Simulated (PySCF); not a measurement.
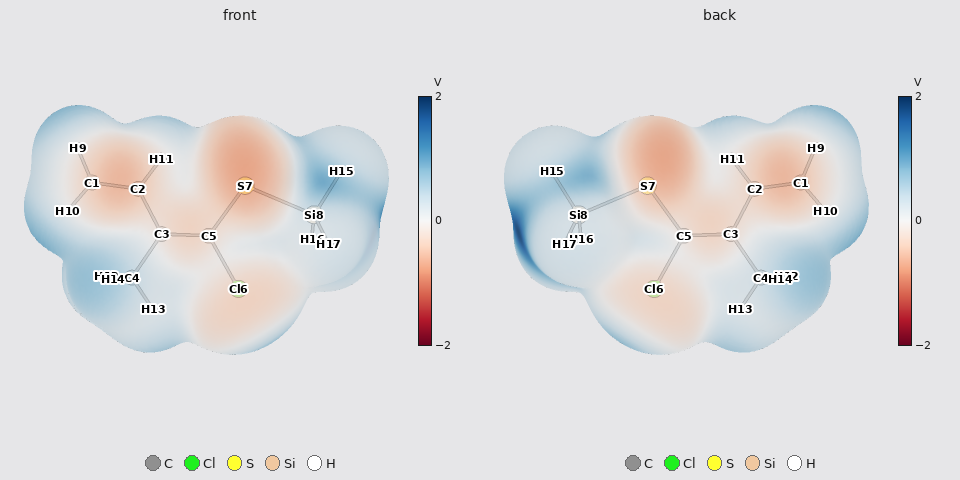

Figure. C5H9ClSSi (SMILES C=C/C(C)=C(/Cl)S[SiH3]). The molecular electrostatic potential painted on the density surface at 0.002 e/bohr³, seen from the front and from behind; red is negative and blue positive.

Geometry: GFN2-xTB.

These are results of PySCF 2.14.0, CAM-B3LYP/def2-SVPD, SCF density, gas phase, not measurements.

```xyz
17

C    -2.4129    1.5956    1.0058
C    -1.1697    1.1404    0.8774
C    -0.7730   -0.0149    0.0941
C    -1.8384   -0.7518   -0.6635
C     0.5203   -0.3871    0.0651
Cl    1.0471   -1.7578   -0.8617
S     1.7990    0.4364    0.9506
Si    3.5923   -0.5670    0.2586
H    -2.6239    2.4635    1.6058
H    -3.2595    1.1322    0.5299
H    -0.3638    1.6506    1.3857
H    -2.3337   -0.0721   -1.3552
H    -1.4304   -1.5840   -1.2281
H    -2.5839   -1.1352    0.0317
H     4.5936    0.2157    0.9669
H     3.6755   -0.4015   -1.1846
H     3.5543   -1.9512    0.7049
```

Question: Where is the surface potential most negative and most positive?

Answer: The most negative region (about −0.7 V) lies over S7, the most positive (about +1.6 V) over Si8. Cl6 shows a σ-hole: about +0.7 V at the tip opposite its bond, against about 0.0 V on its flanks.

The TDDFT CAM-B3LYP/def2-SVPD run behind this (17 atoms in its input) took 2.5 min on one thread of Arm Neoverse N1, with a peak memory of 1.2 GiB. The host was shared, so the time is rough.
